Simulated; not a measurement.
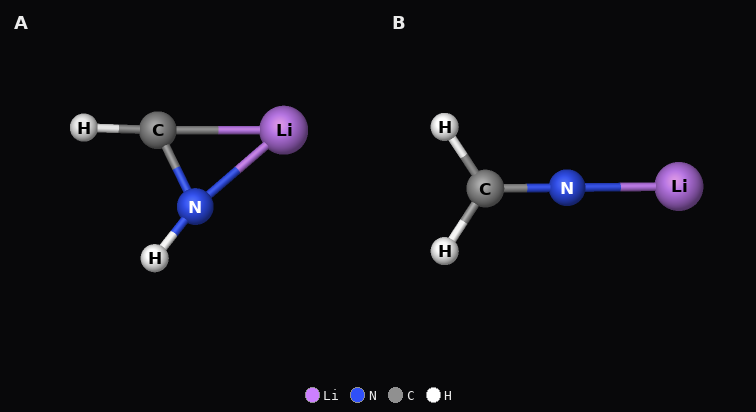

2 stationary structures of one formula. Geometries: PBE0-D4/def2-TZVP. Electronic energies: RHF-CCSD(T) (frozen core)/def2-TZVPP, without zero-point energy. No frequency run is at hand to confirm each as a minimum.

### Which is lowest in energy, and by how much?

B is lowest (C2v); A lies 20.5 kJ/mol above it (Cs).

Give E(B) − E(A) in kJ/mol at these levels too: r2SCAN-D4/def2-TZVPP; PBE0-D4/def2-TZVPP; RHF-CCSD(T) (frozen core)/def2-TZVPP; PBE0-D4/def2-TZVP; B3LYP-D4/def2-TZVPP; ωB97M-V/def2-TZVPP; PBE-D4/def2-TZVPP.

```
                               level  E(B) − E(A) (kJ/mol)
                r2SCAN-D4/def2-TZVPP                 −24.4
                  PBE0-D4/def2-TZVPP                 −22.4
RHF-CCSD(T) (frozen core)/def2-TZVPP                 −20.5
                   PBE0-D4/def2-TZVP                 −23.0
                 B3LYP-D4/def2-TZVPP                 −28.5
                  ωB97M-V/def2-TZVPP                 −18.7
                   PBE-D4/def2-TZVPP                 −26.6
```

Run times: 14 timed runs behind this (inputs of 5 atoms) took 0.8 to 7.5 s of wall time each (median 1.7 s), on 2 threads of Arm Neoverse V1. Of these: PBE-D4/def2-TZVPP (2 runs), 0.8 s each; PBE0-D4/def2-TZVP relaxation, 7.5 s. Each time covers all that its run computed. The hosts were shared, so the times are rough. The program was a development build.
